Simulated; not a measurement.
## Angle-resolved view of the (110) face of zinc-blende AlAs (30-atom slab)

Wanted: the bands by layer, the work function or ionisation potential, and valence spectra of the (110) face of zinc-blende AlAs (30-atom slab).

Program: an electronic-structure code. Level of theory: DFT, PBEsol, plane-wave PAW, scalar-relativistic; PAW set soft_1. Results are calculated unless marked as measured.

## Step 1: The starting structure

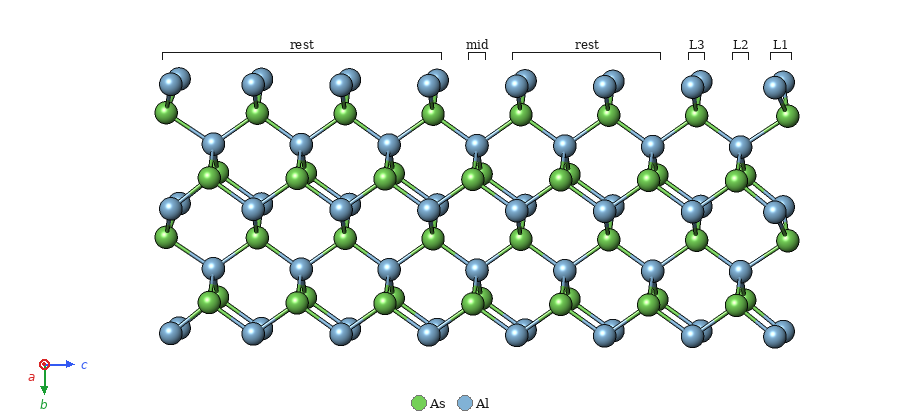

Start, viewed from the side, with the c axis across the page; arsenic green, aluminium light blue. 1×2×1 cells are drawn. Some periodic images of atoms are drawn too.

The cell holds 30 atoms: 15 As and 15 Al. Cell: a = 4.003 Å, b = 5.661 Å, c = 42.321 Å, α = 90.0°, β = 90.0°, γ = 90.0°. It derives from AlAs. How the cell was made: stoichiometric; both faces alike; atomic planes: 15. Regions: L1, 2 atoms (1 Al and 1 As); L2, 2 atoms (1 Al and 1 As); L3, 2 atoms (1 Al and 1 As); mid, 2 atoms (1 Al and 1 As); rest, 22 atoms (11 Al and 11 As). Vacuum lies along c.

## Step 2: Relaxing the atoms

Levels and vacuum steps follow bond lengths, so the atoms are relaxed first. 10 atoms are held to stand for the bulk.

input.yaml

```yaml
crystal:
  lattice:
    - [4.0029314883, 0.0, 0.0]
    - [0.0, 5.661, 0.0]
    - [0.0, 0.0, 42.3205204181]
  atoms:
    - { symbol: As, position: [0.5, 0.25, 0.834595607] }
    - { symbol: Al, position: [0.0, 0.0, 0.825143927] }
    - { symbol: Al, position: [0.5, 0.5, 0.783758195] }
    - { symbol: As, position: [0.0, 0.75, 0.783758195] }
    - { symbol: Al, position: [0.0, 0.0, 0.736465162] }
    - { symbol: As, position: [0.5, 0.25, 0.736465162] }
    - { symbol: Al, position: [0.5, 0.5, 0.68917213] }
    - { symbol: As, position: [0.0, 0.75, 0.68917213] }
    - { symbol: Al, position: [0.0, 0.0, 0.641879097] }
    - { symbol: As, position: [0.5, 0.25, 0.641879097] }
    - { symbol: Al, position: [0.5, 0.5, 0.594586065] }
    - { symbol: As, position: [0.0, 0.75, 0.594586065] }
    - { symbol: Al, position: [0.0, 0.0, 0.547293032] }
    - { symbol: As, position: [0.5, 0.25, 0.547293032] }
    - { symbol: Al, position: [0.5, 0.5, 0.5] }
    - { symbol: As, position: [0.0, 0.75, 0.5] }
    - { symbol: Al, position: [0.0, 0.0, 0.452706968] }
    - { symbol: As, position: [0.5, 0.25, 0.452706968] }
    - { symbol: Al, position: [0.5, 0.5, 0.405413935] }
    - { symbol: As, position: [0.0, 0.75, 0.405413935] }
    - { symbol: Al, position: [0.0, 0.0, 0.358120903] }
    - { symbol: As, position: [0.5, 0.25, 0.358120903] }
    - { symbol: Al, position: [0.5, 0.5, 0.31082787] }
    - { symbol: As, position: [0.0, 0.75, 0.31082787] }
    - { symbol: Al, position: [0.0, 0.0, 0.263534838] }
    - { symbol: As, position: [0.5, 0.25, 0.263534838] }
    - { symbol: Al, position: [0.5, 0.5, 0.216241805] }
    - { symbol: As, position: [0.0, 0.75, 0.216241805] }
    - { symbol: Al, position: [0.0, 0.0, 0.174856073] }
    - { symbol: As, position: [0.5, 0.25, 0.165404393] }
kpoints:
  mp_grid: { grid: [6, 4, 1] }
scf:
  occupations: { method: fermi_dirac, width: 0.02 }
  n_extra_bands: 22
hamiltonian:
  xc: pbesol
  pseudopotentials: { kind: paw, paw: { folder: soft_1 }, xc_functional: pbe }
output:
  forces: true
  write_potential: true
  volumetric_format: []
relax:
  f_tol: 0.03
  max_steps: 45
  constraints: [{ sites: [10, 11, 12, 13, 14, 15, 16, 17, 18, 19] }]
```

On the command line:

```console
> dft run input.yaml --threads 4 --pin off --max-ram 11264MiB --backend cpu --events-out ev --progress --plain --runs-dir out
```

Numbers of over 12 decimals in the logs are rounded to 6 here.

The log of the run:

```text
scf.n_extra_bands = 22 over 135 filled bands (N_el = 270.0): the run solves 157 bands
Engine: dft, aarch64-unknown-linux-gnu
Pseudopotentials: kind: paw
Pseudopotential: As, paw, valence charge 15, recommended cutoff 420 eV (normal), soft_1/As.paw
Pseudopotential: Al, paw, valence charge 3, recommended cutoff 420 eV (normal), soft_1/Al.paw
Functional definition: PBEsol
  exchange = pbesol_x
  correlation = pbesol_c
Crystal: 30 atoms, lattice volume = 959.008 Å³
Basis set: ecut = 420 eV, 18875 PW (Γ), exchange–correlation on 54×80×576 points (8 copies of the dense FFT grid, shifted against one another)
Bands: 157, of which v1, the nominal top of the filled ones, is band 135 counted from 1 (134 counted from 0)
Symmetry: 4 space group operations
Space group: Pmm2 (ITA 25), of the structure as read, at distance tolerance 9.9e-5 Å
k-points: 12 of 24 (time reversal used)
Non-local potential: As, projectors of the file, l = 0: 2, l = 1: 2, l = 2: 3, l = 3: 1
Non-local potential: Al, projectors of the file, l = 0: 2, l = 1: 2, l = 2: 1
PAW form: soft (Blöchl's): semilocal exchange-correlation on the pseudo side does not see the compensation charge
PAW frozen core: As, regenerated for the run's functional, and the local potential with it (the file was generated under x = pbe(κ = 0.804, μ = 0.219515), c = pbe(β = 0.066725))
PAW frozen core: Al, regenerated for the run's functional, and the local potential with it (the file was generated under x = pbe(κ = 0.804, μ = 0.219515), c = pbe(β = 0.066725))
PAW one-centre angular grid: As, 590 points (default); XC on 64 Gauss nodes
PAW one-centre angular grid: Al, 110 points (default); XC on 64 Gauss nodes
Initial density: superposition of atomic densities (neutral atoms: chi_scale 0, normalization atom)
Initial wavefunctions: pseudopotential atomic-orbital guess
Functional: x = pbesol(κ = 0.804, μ = 0.123457), c = pbesol(β = 0.046)
SCF iter   1: F=—  HF=-80078.183117 eV  |F-HF|=—  |Δ(HF+E_count)|=         —  Δρ=3.32e-2  dr2=1.57e1  ethr=3.10e-3  ⟨swp⟩=7.0  Hψ=7464  notcnv=0  defer=8
preconditioner: auto → Resta (q_TF=auto, 2.209 Å⁻¹)  ε∞=3.6  [insulator: Δε(μ)=1.849 eV  Ē_g=8.135 eV  σ=0.020 eV  W_gap=1.00  n_scr=180 (ndim 8)  ℏωp=13.1 eV  f_vac=0.265  D(μ)=0.00/eV (n_scr^D=0)  ε∞_Penn≈3.6  vacuum switching on, ρ_ref=4.8e-3 e/Å³]
SCF iter   2: F=—  HF=-80074.499766 eV  |F-HF|=—  |Δ(HF+E_count)|=    3.68e0  Δρ=1.78e-2  dr2=3.89e0  ethr=3.10e-3  ⟨swp⟩=2.8  Hψ=2796  notcnv=0  defer=193
SCF iter   3: F=—  HF=-80073.436029 eV  |F-HF|=—  |Δ(HF+E_count)|=    1.06e0  Δρ=3.07e-3  dr2=1.58e-1  ethr=1.44e-3  ⟨swp⟩=3.8  Hψ=3284  notcnv=0  defer=193
SCF iter   4: F=—  HF=-80073.365850 eV  |F-HF|=—  |Δ(HF+E_count)|=   7.02e-2  Δρ=1.41e-3  dr2=3.20e-2  ethr=5.87e-5  ⟨swp⟩=3.9  Hψ=3485  notcnv=0  defer=193
SCF iter   5: F=—  HF=-80073.375699 eV  |F-HF|=—  |Δ(HF+E_count)|=   9.85e-3  Δρ=5.04e-4  dr2=1.99e-2  ethr=1.19e-5  ⟨swp⟩=2.9  Hψ=2651  notcnv=0  defer=194
SCF iter   6: F=—  HF=-80073.375326 eV  |F-HF|=—  |Δ(HF+E_count)|=   3.74e-4  Δρ=2.31e-4  dr2=1.09e-3  ethr=7.38e-6  ⟨swp⟩=3.1  Hψ=2139  notcnv=0  defer=194
SCF iter   7: F=—  HF=-80073.376154 eV  |F-HF|=—  |Δ(HF+E_count)|=   8.28e-4  Δρ=7.22e-5  dr2=1.83e-4  ethr=4.02e-7  ⟨swp⟩=2.0  Hψ=2603  notcnv=0  defer=194
SCF iter   8: F=—  HF=-80073.376202 eV  |F-HF|=—  |Δ(HF+E_count)|=   4.88e-5  Δρ=2.98e-5  dr2=4.52e-5  ethr=6.76e-8  ⟨swp⟩=2.0  Hψ=2530  notcnv=0  defer=194
SCF iter   9: F=-80073.376205 eV  HF=-80073.376203 eV  |F-HF|=1.41e-6  |Δ(HF+E_count)|=   1.05e-6  Δρ=9.07e-6  dr2=1.66e-6  ethr=8.33e-9  ⟨swp⟩=11.5  Hψ=16720  notcnv=0
SCF 1 converged in 9 iterations: F = -80073.376205 eV  dr2 = 1.66e-6
  greatest PAW one-centre occupation: 0.999 electrons in one spin orbital (limit 2), on the As atom at site 0 (counted from 0), in its partial waves of l = 2
relax step   1: F+E_penalty+E_count = -80073.37620479 eV  Δ(F+E_penalty+E_count) = +0.000e0 eV  max|allowed force component| = 2.481e0 eV/Å  Δτ_max = 0.0000 Å  (9 SCF iters, dr2 threshold 2.25e-5 eV, accepted)
Initial density: handed on by an earlier stage of this run
Initial wavefunctions: those handed on with the density
iter 1 solved again at ethr=6.39e-5 eV; its pass at ethr=3.10e-3 eV (dr2=1.73e-1 eV) is discarded
SCF iter   1: F=—  HF=-80074.238496 eV  |F-HF|=—  |Δ(HF+E_count)|=         —  Δρ=2.99e-3  dr2=1.77e-1  ethr=6.39e-5  ⟨swp⟩=1.9  Hψ=5891  notcnv=0  defer=195
preconditioner: auto → Resta (q_TF=auto, 2.209 Å⁻¹)  ε∞=3.8  [insulator: Δε(μ)=1.185 eV  Ē_g=7.800 eV  σ=0.020 eV  W_gap=1.00  n_scr=180 (ndim 8)  ℏωp=13.1 eV  f_vac=0.276  D(μ)=0.00/eV (n_scr^D=0)  ε∞_Penn≈3.8  vacuum switching on, ρ_ref=4.4e-3 e/Å³]
SCF iter   2: F=—  HF=-80074.219815 eV  |F-HF|=—  |Δ(HF+E_count)|=   1.87e-2  Δρ=1.68e-3  dr2=4.26e-2  ethr=6.39e-5  ⟨swp⟩=3.3  Hψ=2386  notcnv=0  defer=195
SCF iter   3: F=—  HF=-80074.220108 eV  |F-HF|=—  |Δ(HF+E_count)|=   2.92e-4  Δρ=6.81e-4  dr2=1.28e-2  ethr=1.58e-5  ⟨swp⟩=2.4  Hψ=2618  notcnv=0  defer=195
SCF iter   4: F=—  HF=-80074.220939 eV  |F-HF|=—  |Δ(HF+E_count)|=   8.32e-4  Δρ=2.12e-4  dr2=2.36e-3  ethr=4.74e-6  ⟨swp⟩=2.2  Hψ=2496  notcnv=0  defer=195
SCF iter   5: F=—  HF=-80074.221085 eV  |F-HF|=—  |Δ(HF+E_count)|=   1.46e-4  Δρ=7.38e-5  dr2=2.44e-4  ethr=8.73e-7  ⟨swp⟩=2.0  Hψ=2672  notcnv=0  defer=195
SCF iter   6: F=-80074.221140 eV  HF=-80074.221131 eV  |F-HF|=8.32e-6  |Δ(HF+E_count)|=   4.60e-5  Δρ=3.06e-5  dr2=2.32e-5  ethr=3.70e-8  ⟨swp⟩=10.0  Hψ=15452  notcnv=0
SCF 2 converged in 6 iterations: F = -80074.221140 eV  dr2 = 2.32e-5
  greatest PAW one-centre occupation: 0.999 electrons in one spin orbital (limit 2), on the As atom at site 29 (counted from 0), in its partial waves of l = 2
relax step   2: F+E_penalty+E_count = -80074.22113959 eV  Δ(F+E_penalty+E_count) = -8.449e-1 eV  max|allowed force component| = 7.174e-1 eV/Å  Δτ_max = 0.1949 Å  (6 SCF iters, dr2 threshold 1.00e-4 eV, accepted)
SCF iter   1: F=—  HF=-80074.419130 eV  |F-HF|=—  |Δ(HF+E_count)|=         —  Δρ=2.86e-3  dr2=1.15e-1  ethr=5.66e-4  ⟨swp⟩=3.8  Hψ=3672  notcnv=0  defer=181
preconditioner: auto → Resta (q_TF=auto, 2.209 Å⁻¹)  ε∞=3.8  [insulator: Δε(μ)=0.983 eV  Ē_g=7.800 eV  σ=0.020 eV  W_gap=1.00  n_scr=180 (ndim 8)  ℏωp=13.1 eV  f_vac=0.278  D(μ)=0.00/eV (n_scr^D=0)  ε∞_Penn≈3.8  vacuum switching on, ρ_ref=4.4e-3 e/Å³]
SCF iter   2: F=—  HF=-80074.407750 eV  |F-HF|=—  |Δ(HF+E_count)|=   1.14e-2  Δρ=1.56e-3  dr2=2.83e-2  ethr=4.24e-5  ⟨swp⟩=3.1  Hψ=2835  notcnv=0  defer=183
SCF iter   3: F=—  HF=-80074.411566 eV  |F-HF|=—  |Δ(HF+E_count)|=   3.82e-3  Δρ=4.01e-4  dr2=5.91e-3  ethr=1.05e-5  ⟨swp⟩=2.6  Hψ=2371  notcnv=0  defer=183
[...]
relax step   4: F+E_penalty+E_count = -80074.42711911 eV  Δ(F+E_penalty+E_count) = -1.459e-2 eV  max|allowed force component| = 5.038e-2 eV/Å  Δτ_max = 0.0789 Å  (8 SCF iters, accepted)
[...]
relax step   5: F+E_penalty+E_count = -80074.42840659 eV  Δ(F+E_penalty+E_count) = -1.287e-3 eV  max|allowed force component| = 3.559e-2 eV/Å  Δτ_max = 0.0281 Å  (7 SCF iters, accepted)
SCF iter   1: F=—  HF=-80074.428907 eV  |F-HF|=—  |Δ(HF+E_count)|=         —  Δρ=2.35e-4  dr2=8.05e-4  ethr=2.14e-6  ⟨swp⟩=3.0  Hψ=3110  notcnv=0  defer=188
preconditioner: auto → Resta (q_TF=auto, 2.209 Å⁻¹)  ε∞=3.8  [insulator: Δε(μ)=0.880 eV  Ē_g=7.792 eV  σ=0.020 eV  W_gap=1.00  n_scr=180 (ndim 8)  ℏωp=13.1 eV  f_vac=0.276  D(μ)=0.00/eV (n_scr^D=0)  ε∞_Penn≈3.8  vacuum switching on, ρ_ref=4.4e-3 e/Å³]
SCF iter   2: F=—  HF=-80074.428789 eV  |F-HF|=—  |Δ(HF+E_count)|=   1.18e-4  Δρ=1.29e-4  dr2=1.71e-4  ethr=2.98e-7  ⟨swp⟩=1.9  Hψ=2335  notcnv=0  defer=188
SCF iter   3: F=—  HF=-80074.428769 eV  |F-HF|=—  |Δ(HF+E_count)|=   2.07e-5  Δρ=3.91e-5  dr2=7.59e-5  ethr=6.32e-8  ⟨swp⟩=2.0  Hψ=2260  notcnv=0  defer=188
SCF iter   4: F=—  HF=-80074.428877 eV  |F-HF|=—  |Δ(HF+E_count)|=   1.08e-4  Δρ=1.23e-5  dr2=3.37e-6  ethr=2.81e-8  ⟨swp⟩=2.0  Hψ=2032  notcnv=0  defer=188
SCF iter   5: F=—  HF=-80074.428878 eV  |F-HF|=—  |Δ(HF+E_count)|=   4.14e-7  Δρ=4.20e-6  dr2=4.21e-7  ethr=1.25e-9  ⟨swp⟩=2.0  Hψ=2341  notcnv=0  defer=188
SCF iter   6: F=-80074.428878 eV  HF=-80074.428878 eV  |F-HF|=1.56e-8  |Δ(HF+E_count)|=   1.37e-7  Δρ=1.46e-6  dr2=6.72e-8  ethr=3.70e-11  ⟨swp⟩=10.0  Hψ=12324  notcnv=0
SCF 6 converged in 6 iterations: F = -80074.428878 eV  dr2 = 6.72e-8
relax step   6: F+E_penalty+E_count = -80074.42887765 eV  Δ(F+E_penalty+E_count) = -4.711e-4 eV  max|allowed force component| = 4.536e-3 eV/Å  Δτ_max = 0.0102 Å  (6 SCF iters, accepted)
NSCF: frozen V_eff on 12 k-points
the band table was solved once a step of the walk had ended and its energy, with any forces and stress, was formed, with the checks that follow a solve (8892 applications of the Hamiltonian). They found nothing against the state; the energy, forces and stress were not computed again (output.eigenvalues in the input reference)
WARN: The output density's exchange-correlation potential varies sharply where the density is thin. Do not read a vacuum level from v_tot or v_xc, or from such a field of the output density. On a cell that repeats whose density bears no net charge and no dipole along the vacuum's axis use v_es (v_loc + v_h of the components); under efield.dipole_correction with no amplitude use v_es + v_field, which holds any externa [...]
SCF converged after 6 iterations
Free energy (F): -80074.428878 eV
Harris-Foulkes:  -80074.428878 eV  (|F-HF|=1.56e-8)
Internal energy: -80074.428878 eV  (E = F + TS)
E sigma→0 (E₀):  -80074.428878 eV
Fermi energy:    3.172265 eV
--- Per-component energies (eV) ---
  E_band       = -4973.437884
  E_kinetic    = 1805.467079
  E_local      = -206035.132529  (includes V_loc(G=0)·N_el)
  E_nonlocal   = -5726.788864
  E_hartree    = 104139.582584
  E_xc         = -1607.201044
  E_vxc        = -1541.707655  (∫ρ·V_xc dr)
  E_paw        = -36420.217257  (= ΣΔE_a)
  E_vpaw       = -1754.454077  (= ΣTr[D̂ρ^β])
  E_aug_tail   = -0.000102  (compensation charges beyond the density's cutoff)
  E_ewald      = 63755.077717
  E_core_change = 14.783539  (= ΣΔE_core)
  E_smearing   = -0.000000  (= −TS)
  E_closure    = 0.000000  (closes the sum)
  Σ components = -80074.428878   (vs F -80074.428878, Δ=0.00e0)
--- Forces (eV/Å), atoms counted from 1 ---
  atom   1  As    -0.00000000    -0.00120143     0.00034357
  atom   2  Al     0.00000000     0.00129858    -0.00083021
  atom   3  Al     0.00000000    -0.00205535     0.00259904
  atom   4  As     0.00000000     0.00292661    -0.00042876
  atom   5  Al    -0.00000000     0.00279140     0.00376030
  atom   6  As     0.00000000     0.00135500    -0.00453649
  atom   7  Al     0.00000000    -0.00329158     0.00103603
  atom   8  As     0.00000000    -0.00080380    -0.00291348
  atom   9  Al     0.00000000     0.00164330     0.00101605
  atom  10  As     0.00000000     0.00110851    -0.00101947
  atom  11  Al     0.00000000    -0.00889239     0.05074656
  atom  12  As    -0.00000000     0.01038521     0.01179076
  atom  13  Al     0.00000000    -0.00240896     0.00363664
  atom  14  As     0.00000000    -0.00641995     0.00519424
  atom  15  Al     0.00000000     0.00848911     0.00000000
  atom  16  As     0.00000000    -0.00146294    -0.00000000
  atom  17  Al     0.00000000    -0.00240896    -0.00363664
  atom  18  As     0.00000000    -0.00641995    -0.00519424
  atom  19  Al     0.00000000    -0.00889239    -0.05074656
  atom  20  As    -0.00000000     0.01038521    -0.01179076
  atom  21  Al     0.00000000     0.00164330    -0.00101605
  atom  22  As     0.00000000     0.00110851     0.00101947
  atom  23  Al     0.00000000    -0.00329158    -0.00103603
  atom  24  As     0.00000000    -0.00080380     0.00291348
  atom  25  Al    -0.00000000     0.00279140    -0.00376030
  atom  26  As     0.00000000     0.00135500     0.00453649
  atom  27  Al     0.00000000    -0.00205535    -0.00259904
  atom  28  As     0.00000000     0.00292661     0.00042876
  atom  29  Al     0.00000000     0.00129858     0.00083021
  atom  30  As    -0.00000000    -0.00120143    -0.00034357
  max |Σ_I F_I| component: 1.04e-4 eV/Å
--- Band table (eV; the first three rows and the last of 12) ---
  k-point 0: bands = [... 131 lower, 2.6569, 2.6626, 2.7187, 2.7272, 4.1183, 4.2831, 4.4635, 4.6649, ... 18 higher]
  k-point 1: bands = [... 131 lower, 2.2927, 2.2989, 2.4078, 2.4086, 4.4319, 4.5698, 4.7737, 5.0193, ... 18 higher]
  k-point 2: bands = [... 131 lower, 1.9797, 1.9828, 2.1904, 2.1963, 4.7139, 4.7634, 4.8729, 5.0156, ... 18 higher]
  k-point 11: bands = [... 131 lower, 1.8535, 1.8867, 2.1814, 2.2114, 4.5221, 4.6112, 4.9648, 5.2632, ... 18 higher]
--- Relaxed structure (6 steps of the walk, 6 accepted, 0 SCFs on fresh bases) ---
  F+E_penalty+E_count = -80074.42887765 eV   max|allowed force component| = 4.536e-3 eV/Å
  atoms:
    - { symbol: As, position: [0.5, 0.280257, 0.837472] }
    - { symbol: Al, position: [0, 0.076766, 0.820112] }
    - { symbol: Al, position: [0.5, 0.493764, 0.786840] }
    - { symbol: As, position: [0.0, 0.745376, 0.783923] }
    - { symbol: Al, position: [0, -0.000764286, 0.736414] }
    - { symbol: As, position: [0.5, 0.252547, 0.737802] }
    - { symbol: Al, position: [0.5, 0.498639, 0.689936] }
    - { symbol: As, position: [0, 0.749365, 0.689203] }
    - { symbol: Al, position: [0, 0.000304353, 0.641937] }
    - { symbol: As, position: [0.5, 0.250891, 0.642189] }
    - { symbol: Al, position: [0.5, 0.500000, 0.594586065] }
    - { symbol: As, position: [0.0, 0.750000, 0.594586065] }
    - { symbol: Al, position: [0.0, 0.0, 0.547293032] }
    - { symbol: As, position: [0.5, 0.250000, 0.547293032] }
    - { symbol: Al, position: [0.5, 0.500000, 0.5] }
    - { symbol: As, position: [0.0, 0.750000, 0.5] }
    - { symbol: Al, position: [0.0, 0.0, 0.452707] }
    - { symbol: As, position: [0.5, 0.250000, 0.452707] }
    - { symbol: Al, position: [0.5, 0.500000, 0.405413935] }
    - { symbol: As, position: [0.0, 0.750000, 0.405413935] }
    - { symbol: Al, position: [0, 0.000304353, 0.358063] }
    - { symbol: As, position: [0.5, 0.250891, 0.357811] }
    - { symbol: Al, position: [0.5, 0.498639, 0.310064] }
    - { symbol: As, position: [0, 0.749365, 0.310797] }
    - { symbol: Al, position: [0, -0.000764286, 0.263586] }
    - { symbol: As, position: [0.5, 0.252547, 0.262198] }
    - { symbol: Al, position: [0.5, 0.493764, 0.213160] }
    - { symbol: As, position: [0, 0.745376, 0.216077] }
    - { symbol: Al, position: [0, 0.076766, 0.179888] }
    - { symbol: As, position: [0.5, 0.280257, 0.162528] }
```

Wall time 5.6 min (4 threads of Arm Neoverse V1, shared host); peak memory 3.3 GiB; 22 min of CPU time.

(Part 1 of 3 ends here.)

[Logs are printed without paths, hosts, clocks, repeated set-up lines and the standing remarks that a program may print on its own settings, such as how far it seeks lower states.]

[Hosts, paths, dates, database ids (printed as entryN), source tags and the programs' standing remarks are cut or masked in the printed files.]

[Maps of the electrostatic potential energy from the program leave out the sawtooth potential of an applied field or a dipole correction, so their vacuum need not be flat; work functions include it.]
